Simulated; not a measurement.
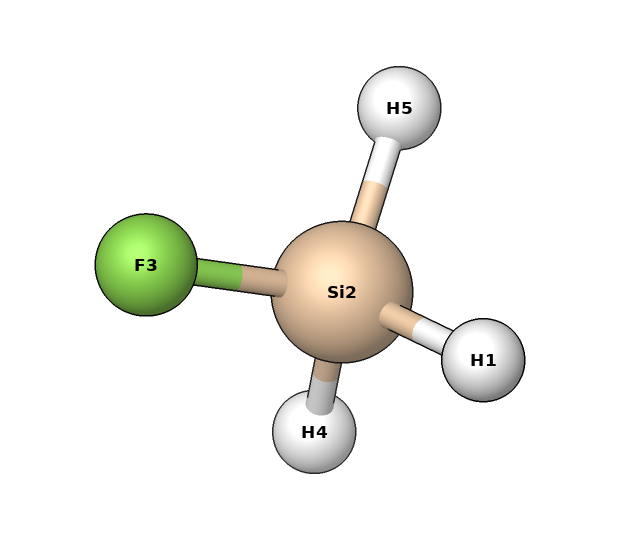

Computed geometry: PBE0-D4/def2-TZVP optimisation.

Which atoms are bonded, and how long are the bonds?

```json
{"bond": "H1–Si2", "length (Å)": "1.482"}
{"bond": "Si2–F3", "length (Å)": "1.600"}
{"bond": "Si2–H4", "length (Å)": "1.482"}
{"bond": "Si2–H5", "length (Å)": "1.482"}
```

Time and hardware: the PBE0-D4/def2-TZVP relaxation behind this (5 atoms in its input) needed 1.6 s of wall time on 4 threads (processor not recorded). The program was a development build.
